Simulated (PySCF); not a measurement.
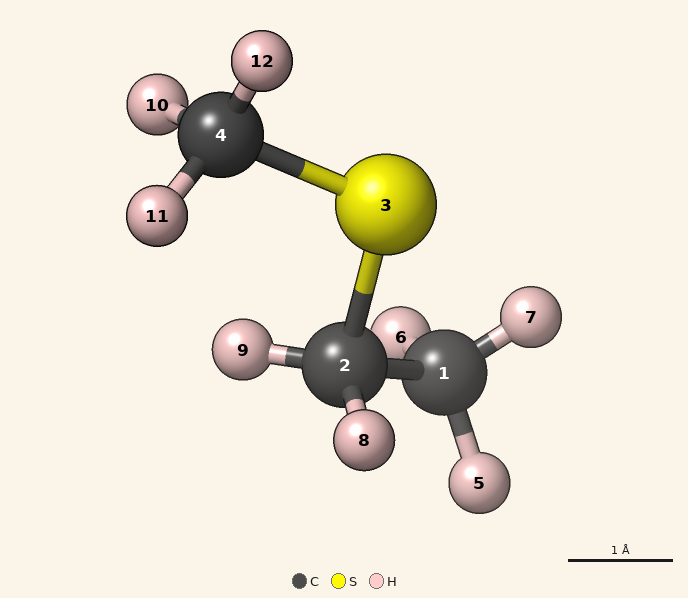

Numbered structure. Geometry: a frame of a GFN2-xTB molecular-dynamics simulation, not a minimum.

Describe the coordination of atom 3.

S3 has 2 neighbours (C2 at 1.93, C4 at 1.84 Å); the arrangement is bent.

How are the neighbours of atom 1 arranged?

C1 has 4 neighbours (C2 at 1.46, H5 at 1.13, H6 at 1.11, H7 at 0.99 Å); the arrangement is tetrahedral.

How are the neighbours of atom 4 arranged?

C4 has 4 neighbours (S3 at 1.84, H10 at 1.10, H11 at 1.14, H12 at 1.05 Å); the arrangement is tetrahedral.

What is the dihedral angle C1–C2–S3–C4?

146° in size, that is anticlinal.

Cost: the PBE0/pcSseg-1 NMR shielding run behind this (12 atoms in its input) took 21 s of wall time on one thread (processor not recorded).
